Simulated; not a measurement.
Geometry relaxation, with input and output: Zr₂N (part 1 of 2)

Zr₂N (slab, 6 atoms in the cell), computed with DFT PBE+D3(BJ), scalar-relativistic, plane waves, PAW, no spin polarisation.

The input holds or restrains some coordinates. Figures and captions count atoms from 1; the log counts them from 0 in places.

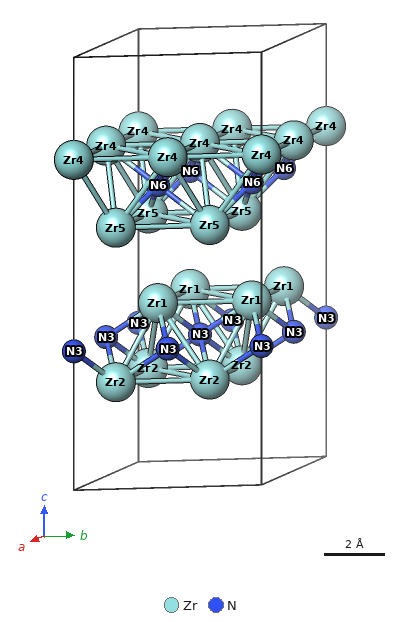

The input geometry (ball-and-stick view of the 2 × 2 repeat of the cell, with the vacuum cut short, seen slightly off an axis; atoms are numbered from 1 in the order of the input).

### Key numbers

```json
{"quantity": "outcome", "value": "converged under the restraints of the input"}
{"quantity": "electrons treated", "value": "58"}
{"quantity": "free energy", "value": "−17510.4794 eV"}
{"quantity": "work function, top face", "value": "4.53 eV"}
{"quantity": "work function, bottom face", "value": "4.50 eV"}
{"quantity": "Fermi energy", "value": "5.061 eV"}
{"quantity": "gap on the k-point mesh", "value": "none (metallic)"}
{"quantity": "final volume", "value": "201.61 Å³"}
{"quantity": "work function (upper face)", "value": "4.53 eV"}
{"quantity": "largest force (length of the vector) at the end, held atoms and coordinates included", "value": "under 0.001 eV/Å"}
{"quantity": "hardware", "value": "1 thread of Arm Neoverse V1, 24 GiB of memory available, shared host"}
{"quantity": "wall time", "value": "76 s"}
{"quantity": "peak memory", "value": "0.43 GiB"}
```

### The input
```yaml
crystal:
  lattice:
    - [3.2172303419, 0.0, 0.0]
    - [-1.608615171, 2.7862032059, 0.0]
    - [0.0, 0.0, 22.4911024946]
  atoms:
    - { symbol: Zr, position: [0.3333333333, 0.6666666667, 0.3117141546] }
    - { symbol: Zr, position: [0.6666666667, 0.3333333333, 0.2000791202] }
    - { symbol: "N", position: [0.0, 0.0, 0.2555221473] }
    - { symbol: Zr, position: [1.0, 1.0, 0.5465490761] }
    - { symbol: Zr, position: [0.6666666667, 1.3333333333, 0.4349136282] }
    - { symbol: "N", position: [1.3333333333, 1.6666666667, 0.4911084811] }
basis:
  ecutwfc: 420
kpoints:
  mp_grid: { grid: [12, 12, 1] }
hamiltonian:
  xc: pbe
  dispersion: d3bj
scf:
  occupations: { method: gaussian, width: 0.1 }
output:
  forces: true
  eigenvalues: true
relax:
  adjacent_minimum: "off"
  f_tol: 0.003
  max_steps: 20
  constraints: [{ site: 1 }, { sites: [0, 2, 3, 4, 5], fix: xy }]
efield:
  axis: 3
  dipole_correction: true
  ramp_width: 0.04
```

Run as:
```bash
dft run input.yaml --threads 1 --pin off --max-ram 3072MiB --backend cpu --events-out ev --progress --plain --runs-dir out
```

### The program's output
```
Engine: dft, aarch64-unknown-linux-gnu
Pseudopotentials: kind: paw
Pseudopotential: Zr, paw, valence charge 12, recommended cutoff 420 eV (normal), Zr.paw
Pseudopotential: N, paw, valence charge 5, recommended cutoff 420 eV (normal), N.paw
Functional definition: PBE
  parameter kappa = 0.804
  parameter beta = 0.06672455060314922
  exchange = pbe_x(kappa = kappa, mu = beta*pi^2/3)
  correlation = pbe_c(beta = beta)
Crystal: 6 atoms, lattice volume = 201.607 Å³
Basis set: ecut = 420 eV, 3987 PW (Γ), exchange–correlation on 48×48×320 points (8 copies of the dense FFT grid, shifted against one another)
Bands: 35, of which v1, the nominal top of the filled ones, is band 29 counted from 1 (28 counted from 0)
Symmetry: 6 space group operations
Space group: P3m1 (ITA 156), of the structure as read, at distance tolerance 5.9e-5 Å
k-points: 19 of 144 (time reversal used)
Non-local potential: Zr, projectors of the file, l = 0: 3, l = 1: 2, l = 2: 2, l = 3: 2
Non-local potential: N, projectors of the file, l = 0: 2, l = 1: 2, l = 2: 1
PAW form: soft (Blöchl's): semilocal exchange-correlation on the pseudo side does not see the compensation charge
PAW one-centre angular grid: Zr, 590 points (default); XC on 64 Gauss nodes
PAW one-centre angular grid: N, 110 points (default); XC on 64 Gauss nodes
Initial density: superposition of atomic densities (neutral atoms: chi_scale 0, normalization atom), corrected by the library's trained network
Initial wavefunctions: pseudopotential atomic-orbital guess
Functional: x = pbe(κ = 0.804, μ = 0.2195149727645171), c = pbe(β = 0.06672455060314922)
SCF iter   1: F=—  HF=-17510.559463 eV  |F-HF|=—  |Δ(HF+E_count)|=         —  Δρ=1.14e-2  dr2=3.98e0  ethr=1.77e-3  p=-0.006 e·Å  D=-5.66e-3 V/Å  ΔV_dip=0.13 eV  dr2_dipole=3.22e-1  V_vac-E_F(+/−)=4.98/4.85 eV  ⟨swp⟩=7.0  Hψ=3078  notcnv=0
efield: sawtooth ramp at fractional position 0.8533 (placed from the atoms, in the widest stretch of the axis that holds none; the zero of the levels goes with the place), width 0.0400; the density the first Hamiltonian is built on has a dipole p = -0.006 e·Å; the dipole correction subtracts the counter field D = -5.66e-3 V/Å, which shifts the + side's vacuum level by +0.13 eV against the − side's; the planar-averaged density in the ramp window peaks in size at 1.1e-4 e/Å³
preconditioner: auto → LDOS  [metal: Δε(μ)=0.045 eV  Ē_g=6.637 eV  σ=0.100 eV  W_gap=0.25  n_scr=14 (ndim 8)  ℏωp=13.3 eV  f_vac=0.465  D(μ)=7.03/eV (n_scr^D=58)  β→1.0]
SCF iter   2: F=—  HF=-17510.478178 eV  |F-HF|=—  |Δ(HF+E_count)|=   8.13e-2  Δρ=6.07e-3  dr2=3.13e-1  ethr=1.77e-3  p=-0.001 e·Å  D=-7.32e-4 V/Å  ΔV_dip=0.02 eV  dr2_dipole=2.47e-2  V_vac-E_F(+/−)=4.57/4.55 eV  ⟨swp⟩=2.1  Hψ=1079  notcnv=0  defer=13
SCF iter   3: F=—  HF=-17510.464910 eV  |F-HF|=—  |Δ(HF+E_count)|=   1.33e-2  Δρ=1.51e-3  dr2=1.46e-2  ethr=5.40e-4  p=-0.002 e·Å  D=-1.37e-3 V/Å  ΔV_dip=0.03 eV  dr2_dipole=3.87e-3  V_vac-E_F(+/−)=4.55/4.52 eV  ⟨swp⟩=2.0  Hψ=938  notcnv=0  defer=15
SCF iter   4: F=—  HF=-17510.464886 eV  |F-HF|=—  |Δ(HF+E_count)|=   2.36e-5  Δρ=3.77e-4  dr2=8.83e-4  ethr=2.52e-5  p=-0.001 e·Å  D=-1.08e-3 V/Å  ΔV_dip=0.02 eV  dr2_dipole=1.96e-4  V_vac-E_F(+/−)=4.52/4.50 eV  ⟨swp⟩=2.1  Hψ=800  notcnv=0  defer=15
SCF iter   5: F=—  HF=-17510.465088 eV  |F-HF|=—  |Δ(HF+E_count)|=   2.02e-4  Δρ=1.63e-4  dr2=1.44e-4  ethr=1.52e-6  p=-0.001 e·Å  D=-8.80e-4 V/Å  ΔV_dip=0.02 eV  dr2_dipole=1.82e-5  V_vac-E_F(+/−)=4.50/4.48 eV  ⟨swp⟩=2.2  Hψ=904  notcnv=0  defer=15
SCF iter   6: F=—  HF=-17510.464951 eV  |F-HF|=—  |Δ(HF+E_count)|=   1.37e-4  Δρ=4.07e-5  dr2=1.17e-5  ethr=2.48e-7  p=-0.001 e·Å  D=-8.48e-4 V/Å  ΔV_dip=0.02 eV  dr2_dipole=2.07e-6  V_vac-E_F(+/−)=4.50/4.48 eV  ⟨swp⟩=2.2  Hψ=986  notcnv=0  defer=14
SCF iter   7: F=—  HF=-17510.464954 eV  |F-HF|=—  |Δ(HF+E_count)|=   2.79e-6  Δρ=1.60e-5  dr2=2.25e-6  ethr=2.02e-8  p=-0.001 e·Å  D=-8.35e-4 V/Å  ΔV_dip=0.02 eV  dr2_dipole=1.06e-7  V_vac-E_F(+/−)=4.50/4.48 eV  ⟨swp⟩=2.1  Hψ=836  notcnv=0  defer=14
SCF iter   8: F=—  HF=-17510.464954 eV  |F-HF|=—  |Δ(HF+E_count)|=   2.46e-7  Δρ=6.53e-6  dr2=4.00e-7  ethr=3.87e-9  p=-0.001 e·Å  D=-8.36e-4 V/Å  ΔV_dip=0.02 eV  dr2_dipole=6.18e-9  V_vac-E_F(+/−)=4.50/4.48 eV  ⟨swp⟩=1.9  Hψ=757  notcnv=0  defer=14
SCF iter   9: F=-17510.464954 eV  HF=-17510.464954 eV  |F-HF|=6.66e-8  |Δ(HF+E_count)|=   3.51e-8  Δρ=2.44e-6  dr2=6.24e-8  ethr=3.88e-10  p=-0.001 e·Å  D=-8.37e-4 V/Å  ΔV_dip=0.02 eV  dr2_dipole=1.89e-8  V_vac-E_F(+/−)=4.50/4.48 eV  ⟨swp⟩=12.5  Hψ=2822  notcnv=0
SCF 1 converged in 9 iterations: F = -17510.464954 eV  dr2 = 6.24e-8
  greatest PAW one-centre occupation: 0.996 electrons in one spin orbital (limit 2), on the Zr atom at site 1 (counted from 0), in its partial waves of l = 0
relax step   1: F+E_penalty+E_count = -17510.46495383 eV  Δ(F+E_penalty+E_count) = +0.000e0 eV  max|allowed force component| = 3.563e-1 eV/Å  Δτ_max = 0.0000 Å  (9 SCF iters, dr2 threshold 2.25e-7 eV, accepted)
Initial density: handed on by an earlier stage of this run
Initial wavefunctions: those handed on with the density
SCF iter   1: F=—  HF=-17510.698255 eV  |F-HF|=—  |Δ(HF+E_count)|=         —  Δρ=1.70e-2  dr2=1.08e1  ethr=3.10e-3  p=-0.001 e·Å  D=-8.36e-4 V/Å  ΔV_dip=0.02 eV  dr2_dipole=1.01e0  V_vac-E_F(+/−)=4.52/4.50 eV  ⟨swp⟩=5.8  Hψ=1960  notcnv=0  defer=9
efield: sawtooth ramp at fractional position 0.8533 (handed on by an earlier solve), width 0.0400; the density the first Hamiltonian is built on has a dipole p = -0.001 e·Å; the dipole correction subtracts the counter field D = -8.36e-4 V/Å, which shifts the + side's vacuum level by +0.02 eV against the − side's; the planar-averaged density in the ramp window peaks in size at 3.4e-6 e/Å³
preconditioner: auto → LDOS  [metal: Δε(μ)=0.018 eV  Ē_g=6.462 eV  σ=0.100 eV  W_gap=0.10  n_scr=14 (ndim 8)  ℏωp=13.3 eV  f_vac=0.470  D(μ)=5.96/eV (n_scr^D=34)  β→1.0]
SCF iter   2: F=—  HF=-17510.475600 eV  |F-HF|=—  |Δ(HF+E_count)|=   2.23e-1  Δρ=1.16e-2  dr2=4.10e0  ethr=3.10e-3  p=0.006 e·Å  D=5.11e-3 V/Å  ΔV_dip=-0.11 eV  dr2_dipole=1.01e-1  V_vac-E_F(+/−)=4.29/4.41 eV  ⟨swp⟩=2.1  Hψ=1057  notcnv=0  defer=17
SCF iter   3: F=—  HF=-17510.367673 eV  |F-HF|=—  |Δ(HF+E_count)|=   1.08e-1  Δρ=1.96e-3  dr2=6.24e-2  ethr=3.10e-3  p=0.002 e·Å  D=1.94e-3 V/Å  ΔV_dip=-0.04 eV  dr2_dipole=1.83e-2  V_vac-E_F(+/−)=4.45/4.49 eV  ⟨swp⟩=2.1  Hψ=737  notcnv=0  defer=17
SCF iter   4: F=—  HF=-17510.363437 eV  |F-HF|=—  |Δ(HF+E_count)|=   4.24e-3  Δρ=7.08e-4  dr2=4.39e-3  ethr=1.08e-4  p=0.001 e·Å  D=6.73e-4 V/Å  ΔV_dip=-0.02 eV  dr2_dipole=1.77e-3  V_vac-E_F(+/−)=4.49/4.50 eV  ⟨swp⟩=2.1  Hψ=1077  notcnv=0  defer=14
SCF iter   5: F=—  HF=-17510.363119 eV  |F-HF|=—  |Δ(HF+E_count)|=   3.18e-4  Δρ=2.78e-4  dr2=7.86e-4  ethr=7.58e-6  p=-0.000 e·Å  D=-2.54e-4 V/Å  ΔV_dip=0.01 eV  dr2_dipole=5.31e-5  V_vac-E_F(+/−)=4.52/4.51 eV  ⟨swp⟩=2.0  Hψ=923  notcnv=0  defer=14
SCF iter   6: F=—  HF=-17510.363125 eV  |F-HF|=—  |Δ(HF+E_count)|=   5.24e-6  Δρ=1.00e-4  dr2=4.72e-5  ethr=1.36e-6  p=-0.001 e·Å  D=-8.80e-4 V/Å  ΔV_dip=0.02 eV  dr2_dipole=5.16e-6  V_vac-E_F(+/−)=4.54/4.52 eV  ⟨swp⟩=2.0  Hψ=850  notcnv=0  defer=14
SCF iter   7: F=—  HF=-17510.363139 eV  |F-HF|=—  |Δ(HF+E_count)|=   1.46e-5  Δρ=4.77e-5  dr2=1.58e-5  ethr=1.37e-8  p=-0.001 e·Å  D=-1.22e-3 V/Å  ΔV_dip=0.03 eV  dr2_dipole=1.21e-6  V_vac-E_F(+/−)=4.55/4.52 eV  ⟨swp⟩=13.2  Hψ=3353  notcnv=0
SCF iter   8: F=-17510.363141 eV  HF=-17510.363141 eV  |F-HF|=5.16e-7  |Δ(HF+E_count)|=   1.77e-6  Δρ=1.13e-5  dr2=2.46e-7  ethr=1.37e-8  p=-0.001 e·Å  D=-1.32e-3 V/Å  ΔV_dip=0.03 eV  dr2_dipole=4.07e-8  V_vac-E_F(+/−)=4.55/4.52 eV  ⟨swp⟩=5.7  Hψ=2433  notcnv=0
SCF 2 converged in 8 iterations: F = -17510.363141 eV  dr2 = 2.46e-7
  greatest PAW one-centre occupation: 0.996 electrons in one spin orbital (limit 2), on the Zr atom at site 4 (counted from 0), in its partial waves of l = 0
relax step   2: F+E_penalty+E_count = -17510.36314139 eV  Δ(F+E_penalty+E_count) = +1.018e-1 eV  max|allowed force component| = 1.395e0 eV/Å  Δτ_max = 0.1912 Å  (8 SCF iters, dr2 threshold 7.93e-6 eV, rejected (line search))
SCF iter   1: F=—  HF=-17510.599995 eV  |F-HF|=—  |Δ(HF+E_count)|=         —  Δρ=1.15e-2  dr2=5.02e0  ethr=3.10e-3  p=-0.001 e·Å  D=-1.32e-3 V/Å  ΔV_dip=0.03 eV  dr2_dipole=3.51e-1  V_vac-E_F(+/−)=4.51/4.48 eV  ⟨swp⟩=4.4  Hψ=1757  notcnv=0  defer=9
efield: sawtooth ramp at fractional position 0.8533 (handed on by an earlier solve), width 0.0400; the density the first Hamiltonian is built on has a dipole p = -0.001 e·Å; the dipole correction subtracts the counter field D = -1.32e-3 V/Å, which shifts the + side's vacuum level by +0.03 eV against the − side's; the planar-averaged density in the ramp window peaks in size at 3.2e-6 e/Å³
preconditioner: auto → LDOS  [metal: Δε(μ)=0.043 eV  Ē_g=6.494 eV  σ=0.100 eV  W_gap=0.24  n_scr=14 (ndim 8)  ℏωp=13.3 eV  f_vac=0.463  D(μ)=6.96/eV (n_scr^D=58)  β→1.0]
SCF iter   2: F=—  HF=-17510.483377 eV  |F-HF|=—  |Δ(HF+E_count)|=   1.17e-1  Δρ=4.06e-3  dr2=2.34e-1  ethr=3.10e-3  p=-0.001 e·Å  D=-8.49e-4 V/Å  ΔV_dip=0.02 eV  dr2_dipole=2.85e-2  V_vac-E_F(+/−)=4.53/4.51 eV  ⟨swp⟩=1.3  Hψ=824  notcnv=0  defer=11
SCF iter   3: F=—  HF=-17510.475600 eV  |F-HF|=—  |Δ(HF+E_count)|=   7.78e-3  Δρ=1.77e-3  dr2=4.77e-2  ethr=4.04e-4  p=-0.001 e·Å  D=-1.34e-3 V/Å  ΔV_dip=0.03 eV  dr2_dipole=1.31e-2  V_vac-E_F(+/−)=4.54/4.51 eV  ⟨swp⟩=2.0  Hψ=941  notcnv=0  defer=13
SCF iter   4: F=—  HF=-17510.473949 eV  |F-HF|=—  |Δ(HF+E_count)|=   1.65e-3  Δρ=3.98e-4  dr2=3.88e-3  ethr=8.22e-5  p=-0.001 e·Å  D=-1.23e-3 V/Å  ΔV_dip=0.03 eV  dr2_dipole=1.74e-3  V_vac-E_F(+/−)=4.54/4.51 eV  ⟨swp⟩=2.0  Hψ=755  notcnv=0  defer=13
SCF iter   5: F=—  HF=-17510.473803 eV  |F-HF|=—  |Δ(HF+E_count)|=   1.46e-4  Δρ=2.98e-4  dr2=6.55e-4  ethr=6.69e-6  p=-0.001 e·Å  D=-1.32e-3 V/Å  ΔV_dip=0.03 eV  dr2_dipole=3.12e-4  V_vac-E_F(+/−)=4.54/4.51 eV  ⟨swp⟩=2.0  Hψ=910  notcnv=0  defer=13
SCF iter   6: F=—  HF=-17510.473787 eV  |F-HF|=—  |Δ(HF+E_count)|=   1.58e-5  Δρ=6.16e-5  dr2=4.37e-5  ethr=1.13e-6  p=-0.001 e·Å  D=-1.25e-3 V/Å  ΔV_dip=0.03 eV  dr2_dipole=2.01e-5  V_vac-E_F(+/−)=4.53/4.50 eV  ⟨swp⟩=2.0  Hψ=809  notcnv=0  defer=13
SCF iter   7: F=—  HF=-17510.473665 eV  |F-HF|=—  |Δ(HF+E_count)|=   1.22e-4  Δρ=1.75e-5  dr2=8.42e-7  ethr=7.53e-8  p=-0.001 e·Å  D=-1.17e-3 V/Å  ΔV_dip=0.03 eV  dr2_dipole=7.50e-8  V_vac-E_F(+/−)=4.53/4.50 eV  ⟨swp⟩=2.0  Hψ=886  notcnv=0  defer=13
SCF iter   8: F=—  HF=-17510.473666 eV  |F-HF|=—  |Δ(HF+E_count)|=   1.24e-6  Δρ=7.32e-6  dr2=3.62e-7  ethr=1.72e-10  p=-0.001 e·Å  D=-1.12e-3 V/Å  ΔV_dip=0.03 eV  dr2_dipole=6.99e-8  V_vac-E_F(+/−)=4.53/4.50 eV  ⟨swp⟩=12.7  Hψ=3410  notcnv=0
iter 9 did not close the SCF: its close was put off until two iterations running show no level that it waits for move by more than its bar (scf_convergence_deferred on its scf_iter line)
SCF iter   9: F=-17510.473666 eV  HF=-17510.473666 eV  |F-HF|=3.61e-8  |Δ(HF+E_count)|=   2.25e-7  Δρ=2.72e-6  dr2=4.33e-8  ethr=1.72e-10  p=-0.001 e·Å  D=-1.09e-3 V/Å  ΔV_dip=0.02 eV  dr2_dipole=7.22e-9  V_vac-E_F(+/−)=4.53/4.50 eV  ⟨swp⟩=3.7  Hψ=2542  notcnv=0
SCF iter  10: F=-17510.473666 eV  HF=-17510.473666 eV  |F-HF|=5.63e-9  |Δ(HF+E_count)|=   5.25e-9  Δρ=9.74e-7  dr2=6.63e-9  ethr=7.46e-11  p=-0.001 e·Å  D=-1.08e-3 V/Å  ΔV_dip=0.02 eV  dr2_dipole=5.43e-10  V_vac-E_F(+/−)=4.53/4.50 eV  ⟨swp⟩=2.6  Hψ=2106  notcnv=0
SCF 3 converged in 10 iterations: F = -17510.473666 eV  dr2 = 6.63e-9
relax step   3: F+E_penalty+E_count = -17510.47366624 eV  Δ(F+E_penalty+E_count) = -8.712e-3 eV  max|allowed force component| = 2.240e-1 eV/Å  Δτ_max = 0.0803 Å  (10 SCF iters, dr2 threshold 1.00e-7 eV, accepted)
iter 1 solved again at ethr=6.70e-4 eV; its pass at ethr=3.10e-3 eV (dr2=3.89e-1 eV) is discarded
SCF iter   1: F=—  HF=-17510.489529 eV  |F-HF|=—  |Δ(HF+E_count)|=         —  Δρ=3.26e-3  dr2=3.98e-1  ethr=6.70e-4  p=-0.001 e·Å  D=-1.08e-3 V/Å  ΔV_dip=0.02 eV  dr2_dipole=4.85e-2  V_vac-E_F(+/−)=4.52/4.49 eV  ⟨swp⟩=1.0  Hψ=1912  notcnv=0  defer=14
efield: sawtooth ramp at fractional position 0.8533 (handed on by an earlier solve), width 0.0400; the density the first Hamiltonian is built on has a dipole p = -0.001 e·Å; the dipole correction subtracts the counter field D = -1.08e-3 V/Å, which shifts the + side's vacuum level by +0.02 eV against the − side's; the planar-averaged density in the ramp window peaks in size at 3.5e-6 e/Å³
preconditioner: auto → LDOS  [metal: Δε(μ)=0.022 eV  Ē_g=6.477 eV  σ=0.100 eV  W_gap=0.12  n_scr=14 (ndim 8)  ℏωp=13.3 eV  f_vac=0.463  D(μ)=7.28/eV (n_scr^D=72)  β→1.0]
SCF iter   2: F=—  HF=-17510.480652 eV  |F-HF|=—  |Δ(HF+E_count)|=   8.88e-3  Δρ=1.31e-3  dr2=2.68e-2  ethr=6.70e-4  p=-0.001 e·Å  D=-1.20e-3 V/Å  ΔV_dip=0.03 eV  dr2_dipole=9.22e-3  V_vac-E_F(+/−)=4.53/4.50 eV  ⟨swp⟩=1.1  Hψ=652  notcnv=0  defer=14
SCF iter   3: F=—  HF=-17510.479616 eV  |F-HF|=—  |Δ(HF+E_count)|=   1.04e-3  Δρ=5.15e-4  dr2=3.82e-3  ethr=4.62e-5  p=-0.001 e·Å  D=-1.30e-3 V/Å  ΔV_dip=0.03 eV  dr2_dipole=8.04e-4  V_vac-E_F(+/−)=4.53/4.50 eV  ⟨swp⟩=2.0  Hψ=854  notcnv=0  defer=14
SCF iter   4: F=—  HF=-17510.479467 eV  |F-HF|=—  |Δ(HF+E_count)|=   1.49e-4  Δρ=1.27e-4  dr2=1.22e-4  ethr=6.58e-6  p=-0.001 e·Å  D=-1.23e-3 V/Å  ΔV_dip=0.03 eV  dr2_dipole=3.94e-5  V_vac-E_F(+/−)=4.53/4.50 eV  ⟨swp⟩=2.0  Hψ=843  notcnv=0  defer=14
SCF iter   5: F=—  HF=-17510.479312 eV  |F-HF|=—  |Δ(HF+E_count)|=   1.54e-4  Δρ=5.94e-5  dr2=3.73e-5  ethr=2.10e-7  p=-0.001 e·Å  D=-1.28e-3 V/Å  ΔV_dip=0.03 eV  dr2_dipole=1.90e-5  V_vac-E_F(+/−)=4.53/4.50 eV  ⟨swp⟩=2.7  Hψ=997  notcnv=0  defer=14
SCF iter   6: F=—  HF=-17510.479313 eV  |F-HF|=—  |Δ(HF+E_count)|=   6.74e-7  Δρ=1.80e-5  dr2=6.54e-6  ethr=6.44e-8  p=-0.001 e·Å  D=-1.28e-3 V/Å  ΔV_dip=0.03 eV  dr2_dipole=3.88e-6  V_vac-E_F(+/−)=4.53/4.50 eV  ⟨swp⟩=1.9  Hψ=821  notcnv=0  defer=14
SCF iter   7: F=-17510.479314 eV  HF=-17510.479314 eV  |F-HF|=3.12e-8  |Δ(HF+E_count)|=   4.97e-7  Δρ=5.32e-6  dr2=1.36e-7  ethr=5.41e-9  p=-0.001 e·Å  D=-1.28e-3 V/Å  ΔV_dip=0.03 eV  dr2_dipole=5.09e-9  V_vac-E_F(+/−)=4.53/4.50 eV  ⟨swp⟩=10.9  Hψ=2861  notcnv=0
SCF 4 converged in 7 iterations: F = -17510.479314 eV  dr2 = 1.36e-7
relax step   4: F+E_penalty+E_count = -17510.47931363 eV  Δ(F+E_penalty+E_count) = -5.647e-3 eV  max|allowed force component| = 2.589e-2 eV/Å  Δτ_max = 0.0420 Å  (7 SCF iters, dr2 threshold 3.14e-6 eV, accepted)
```
